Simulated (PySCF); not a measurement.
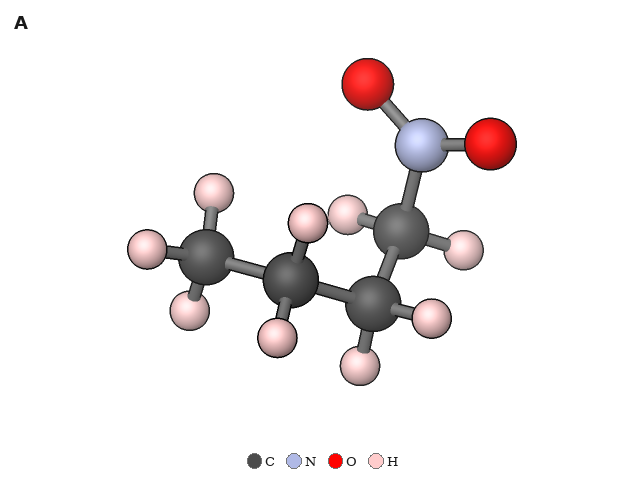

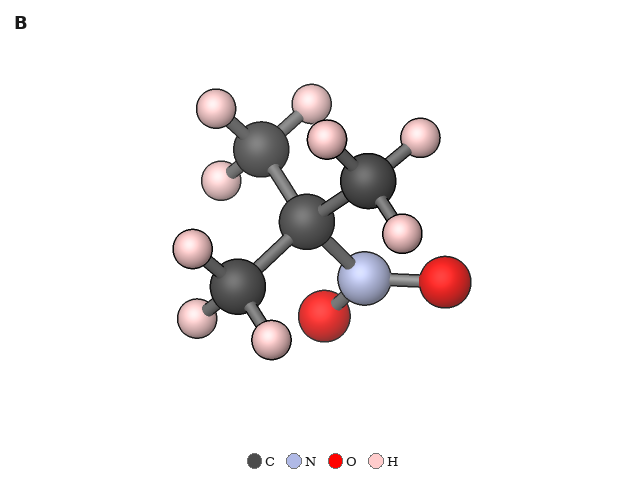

2 stationary structures of one formula. Geometries: PBE0-D3(BJ)/def2-SVP. Electronic energies: PBE0-D3(BJ)/def2-SVP (PySCF 2.14.0), without zero-point energy. No frequency run is at hand to confirm each as a minimum. Each is one conformer, not always the lowest.

**Rank them by energy, lowest first.**

B is lowest; A lies 0.218 eV above it. A is `CCCC[N+](=O)[O-]`, B is `CC(C)(C)[N+](=O)[O-]`.

Of two timed runs behind this (PBE0-D3(BJ)/def2-SVP geometry optimisation), the shorter took 39 s of wall time and the longer 87 s, on one thread of Arm Neoverse N1 or Intel Xeon 6975P-C. Shared hosts.
